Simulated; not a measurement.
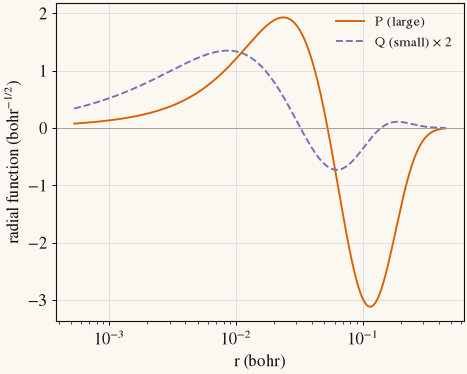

The Am⁸²⁺ ion; electrons: [Ne] 3s2 3p1 (open shells shared over both j by 2j + 1). Level of theory: Dirac Kohn-Sham, BLYP, spin-unpolarised, spherical densities, finite nucleus. Computed with the in-house radial solver.

The plot shows the large and small radial components of one occupied spinor.

> Which spinor (n, l, j) is it?

It is 3p1/2. The spinor has κ = 1: the large component has l = 1 and 1 radial node (r = 0.0529 bohr), the small one has l = 0. The small component carries 1.3 % of the norm; ⟨r⟩ = 0.121 bohr and the eigenvalue is −12.55 keV. The nodes of P give n − l − 1 and its extent picks the shell; Q has as many nodes as P for κ < 0 and one more for κ > 0.

Run time: the run behind this took 0.09 s (wall time) on one thread (processor not recorded).
